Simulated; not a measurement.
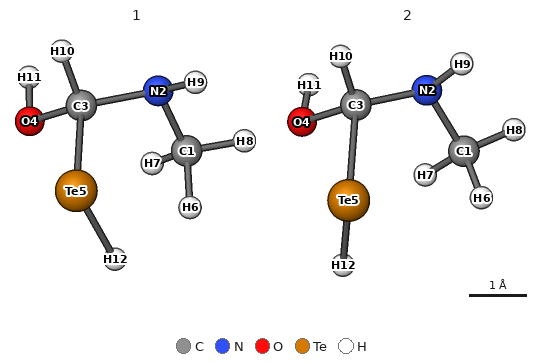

Two geometries of C$_{2}$H$_{7}$NOTe, drawn at one scale. One is the start of a relaxation, the other its converged end. The picture is a ball-and-stick view, seen from a free direction.

All numbers below come from RKS PBE0-D4/def2-SVP. (no spin polarisation; force threshold 0.015 eV/Å; at most 40 steps)

Which geometry has the lower energy?

Answer. Structure 2 is the relaxed one. The run was meant to prepare an end point of a later path (torsion) calculation, from a guessed geometry; whether the relaxed structure still is that end point isn't judged here. After 11 accepted moves (12 points after the start) the energy has fallen by 60.7 kJ/mol. Largest force component: 2.3 eV/Å at the start, 0.0043 eV/Å at the end. The line search rejected the trial step at point 11 of the run, counted from 0. H12 moves most after the best rigid fit: 0.77 Å. By element the largest moves are H 0.77 Å, Te 0.17 Å, C 0.11 Å, O 0.07 Å, N 0.06 Å. Among the contacts that change: Te5–H12 1.775 → 1.663 Å, C3–Te5 2.153 → 2.259 Å, N2–H9 1.094 → 1.015 Å, C1–H6 1.178 → 1.109 Å. Among the angles between lasting bonds that change: O4–C3–H10 107.0° → 113.4°, C1–N2–C3 112.1° → 117.9°, H6–C1–H8 104.0° → 109.0°. Among other motions, groups turn about C3–Te5 by about 25°. Cost: 46 s on 2 threads of Intel(R) Xeon(R) Platinum 8488C (Sapphire Rapids), on a shared host, peak memory 0.32 GiB.
